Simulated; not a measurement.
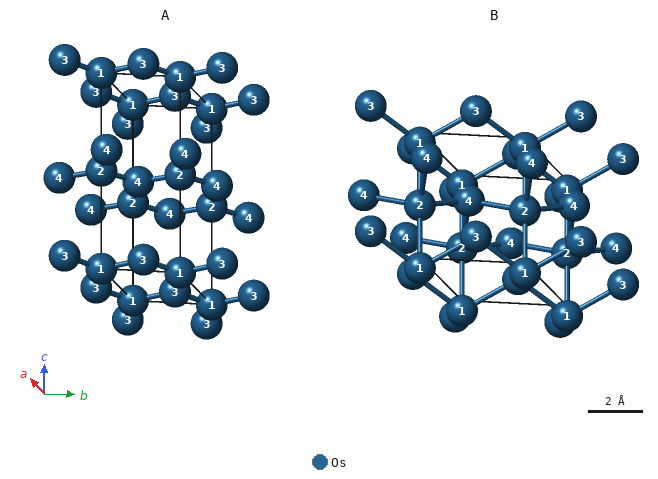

Two geometries of solid Os (built on the C_186 type) (coarse preliminary run), drawn at one scale. One is the start of a relaxation, the other its converged end. A ball-and-stick model of the cell of the calculation, seen from a free direction.

Theory: DFT PBE, scalar-relativistic, plane waves, PAW. Settings: plane-wave cutoff 420 eV; k-point mesh 6 × 6 × 2; occupations gaussian; smearing width 0.1 eV; no spin polarisation; cell and atoms relaxed; force threshold 0.04 eV/Å; at most 70 steps.

> Which one is relaxed?

Structure B is the relaxed one. Case: C type (P6_3mc, No. 186). The largest moves relative to the cell, 0.42 Å, are those of Os1, Os2, Os3 and Os4. Os2 goes along −c. Cell: a = b 2.957 → 3.946 Å (+33.4 %), c 8.130 → 5.208 Å (−35.9 %). Volume +14.1 %. Some distances before and after: Os1–Os4 4.371 → 2.870 Å, Os1–Os2 4.065 → 2.604 Å, Os1–Os3 1.708 → 2.435 Å. New bonds form: Os1–Os2 (4.06 → 2.60 Å). Bond angles that change, for instance: Os3–Os1–Os3 119.9° → 108.3°. The space group stays P6_3mc (No. 186). The energy falls by 21460 meV per atom in 20 accepted moves (23 points after the start). Largest force component: 5.1 eV/Å at the start, 0.0018 eV/Å at the end. The pressure goes from 608.77 to 0.26 GPa. The line search rejected the trial step at point 14 of the run. The SCF was repeated twice at an unchanged geometry on a basis and grid sized afresh for the cell, which shifted the energy by 186 meV per atom at most.

Limits of the set-up: the k-point mesh is coarse for a cell with partly filled bands.

Timing: the PBE cell relaxation behind this (4 atoms in its input) took 36 s of wall time on one thread (processor not recorded). The program was a development build.
